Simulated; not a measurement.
Geometry relaxation of HCl (charge +1)

HCl, charge +1, multiplicity 2, computed with r2SCAN/def2-SVP, UKS.

The geometry comes from this level: PBE0-D4/def2-TZVP. Figures and captions count atoms from 1; the log counts them from 0 in places.

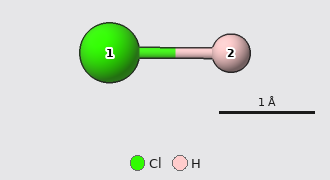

The input geometry (ball-and-stick view, seen at a tilt; atoms are numbered from 1 in the order of the input). Bond lengths as drawn: Cl–H 1.28 Å.

Key numbers:

- outcome: converged
- total energy: −460.160537 hartree
- basis functions: 23
- largest force: 0.000 eV/Å
- ⟨S²⟩: 0.754
- SCF solution under orbital rotations: stable
- hardware: 1 thread of Arm Neoverse V1, 24 GiB of memory available, shared host
- wall time: 4.5 s
- peak memory: 0.096 GiB

The input:
```yaml
basis:
  gaussian:
    orbitals: def2-SVP
crystal:
  periodic: [false, false, false]
  atoms:
    - symbol: Cl
      position_ang: [0.546000, -0.178500, 0.280800]
    - symbol: H
      position_ang: [-0.546000, 0.178500, -0.280800]
total_charge: 1
magnetization:
  spin_polarized: true
  initial_magnetization: 1
hamiltonian:
  xc: {name: r2SCAN}
relax: {}
```

Launched with:
```bash
dft run job.yaml --threads 1 --pin off --max-ram 3480MiB --events-out events.jsonl --progress --plain --runs-dir runs
```

The program's output:
```
The last accepted step is kept in runs//last_step.txt (removed where the run ends without a failure and the disk answers)
Functional definition: r2SCAN
  name "r2SCAN"
  parameter k0 = 0.174
  parameter k1 = 0.065
  parameter a1 = 4.9479
  exchange = r2scan_x(k0 = k0, k1 = k1, a1 = a1)
  correlation = r2scan_c
253 factors; their error is unknown
mean field evaluation 1: about -12520.8712 eV, gradient 1.2e1 eV
mean field evaluation 2: about -12521.3084 eV, gradient 7.9e0 eV
mean field evaluation 4: about -12521.5816 eV, gradient 3.3e-1 eV
mean field evaluation 8: about -12521.5688 eV, gradient 1.8e-3 eV
mean field evaluation 16: about -12521.5688 eV, gradient 9.0e-2 eV
mean field -12521.56883934 eV, -460.1591674214 hartree, gradient 5.6e-5 eV, S^2 0.754119; 1 other end points of the search recorded, 0 dependent functions left out
the calculation of the forces begins
reference -12521.56884263 eV, -460.1591675426 hartree; 9, 8 occupied and 14, 15 virtual orbitals, 253 factors
relax step   1: F+E_penalty+E_count = -12521.56883934 eV  Δ(F+E_penalty+E_count) = +0.000e0 eV  max|allowed force component| = 1.300e0 eV/Å  Δτ_max = 0.0000 Å  (44 SCF iters, accepted)
these checks for a lower state are left out or cut short: starts, cluster_reference, orbital_swaps, neighbouring_geometries, increment
253 factors; their error is unknown
mean field -12521.59872014 eV, -460.1602655206 hartree, gradient 7.4e-6 eV, S^2 0.754164; 0 other end points of the search recorded, 0 dependent functions left out
the calculation of the forces begins
reference -12521.59872352 eV, -460.1602656448 hartree; 9, 8 occupied and 14, 15 virtual orbitals, 253 factors
relax step   2: F+E_penalty+E_count = -12521.59872014 eV  Δ(F+E_penalty+E_count) = -2.988e-2 eV  max|allowed force component| = 5.489e-1 eV/Å  Δτ_max = 0.0139 Å  (31 SCF iters, accepted)
these checks for a lower state are left out or cut short: starts, cluster_reference, orbital_swaps, neighbouring_geometries, increment
253 factors; their error is unknown
mean field evaluation 32: about -12521.6195 eV, gradient 2.7e-3 eV
mean field -12521.60604921 eV, -460.1605348589 hartree, gradient 7.5e-6 eV, S^2 0.754205; 0 other end points of the search recorded, 0 dependent functions left out
the calculation of the forces begins
reference -12521.60605264 eV, -460.1605349852 hartree; 9, 8 occupied and 14, 15 virtual orbitals, 253 factors
relax step   3: F+E_penalty+E_count = -12521.60604921 eV  Δ(F+E_penalty+E_count) = -7.329e-3 eV  max|allowed force component| = 4.375e-2 eV/Å  Δτ_max = 0.0107 Å  (31 SCF iters, accepted)
these checks for a lower state are left out or cut short: starts, cluster_reference, orbital_swaps, neighbouring_geometries, increment
253 factors; their error is unknown
mean field -12521.60610006 eV, -460.1605367277 hartree, gradient 4.0e-5 eV, S^2 0.754209; 0 other end points of the search recorded, 0 dependent functions left out
the calculation of the forces begins
reference -12521.60610350 eV, -460.1605368542 hartree; 9, 8 occupied and 14, 15 virtual orbitals, 253 factors
relax step   4: F+E_penalty+E_count = -12521.60610006 eV  Δ(F+E_penalty+E_count) = -5.085e-5 eV  max|allowed force component| = 1.476e-4 eV/Å  Δτ_max = 0.0010 Å  (23 SCF iters, accepted)
253 factors; their error is unknown
mean field evaluation 64: about -12521.6061 eV, gradient 2.1e-5 eV
```

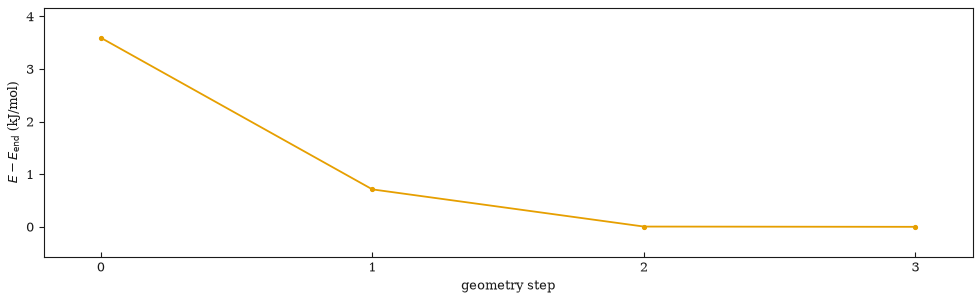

Progress of the relaxation, step by step (the first geometry is step 0 here and step 1 in the log).

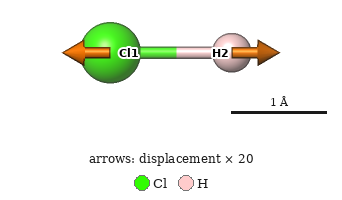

The starting structure with the displacements as orange arrows, magnified 20 times (ball-and-stick view, seen at a tilt). The two geometries are laid on each other by the best rigid fit. The largest moves after the best rigid fit, 0.026 Å, are those of Cl1 and H2. By element the largest moves are Cl 0.026 Å, H 0.026 Å. Among the contacts that change: Cl1–H2 1.279 → 1.330 Å. Over 3 geometry steps the energy falls by 3.60 kJ/mol. The largest force component goes from 1.3 to 0.00015 eV/Å. (Atoms are counted from 1 in the order of the input.)

```
mean field -12521.60610006 eV, -460.1605367277 hartree, gradient 4.0e-5 eV, S^2 0.754209; 2 other end points of the search recorded, 0 dependent functions left out
the calculation of the forces begins
reference -12521.60610350 eV, -460.1605368542 hartree; 9, 8 occupied and 14, 15 virtual orbitals, 253 factors
Total energy: -12521.60610350 eV, -460.1605368542 hartree
Atom 0 at     0.567931    -0.185670     0.292079 Å, force    -0.000148     0.000048    -0.000076 eV/Å
Atom 1 at    -0.567931     0.185670    -0.292079 Å, force     0.000148    -0.000048     0.000076 eV/Å
Dipole moment:    -0.326678     0.106799    -0.168006 e Å
```

Trajectory as extended XYZ (Å, eV, eV/Å), 4 frames, from step=1 to step=4:
```
2
Properties=species:S:1:pos:R:3:forces:R:3 step=1 energy=-12521.56884
Cl    0.5460   -0.1785    0.2808    1.3004  -0.4251   0.6688
H    -0.5460    0.1785   -0.2808   -1.3004   0.4251  -0.6688
2
Properties=species:S:1:pos:R:3:forces:R:3 step=2 energy=-12521.59872
Cl    0.5579   -0.1824    0.2869    0.5489  -0.1794   0.2823
H    -0.5579    0.1824   -0.2869   -0.5489   0.1794  -0.2823
2
Properties=species:S:1:pos:R:3:forces:R:3 step=3 energy=-12521.60605
Cl    0.5671   -0.1854    0.2916    0.0438  -0.0143   0.0225
H    -0.5671    0.1854   -0.2916   -0.0438   0.0143  -0.0225
2
Properties=species:S:1:pos:R:3:forces:R:3 step=4 energy=-12521.60610
Cl    0.5679   -0.1857    0.2921   -0.0001   0.0000  -0.0001
H    -0.5679    0.1857   -0.2921    0.0001   0.0000   0.0001
```

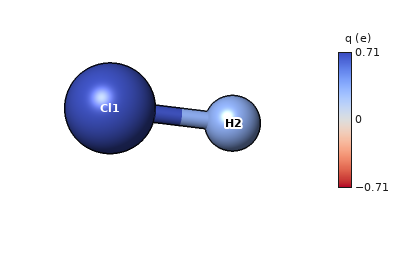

Mulliken charges, as the colour of each atom (ball-and-stick view, seen at a tilt; atoms are numbered from 1 in the order of the input). By element: Cl +0.68 and H +0.32 e.
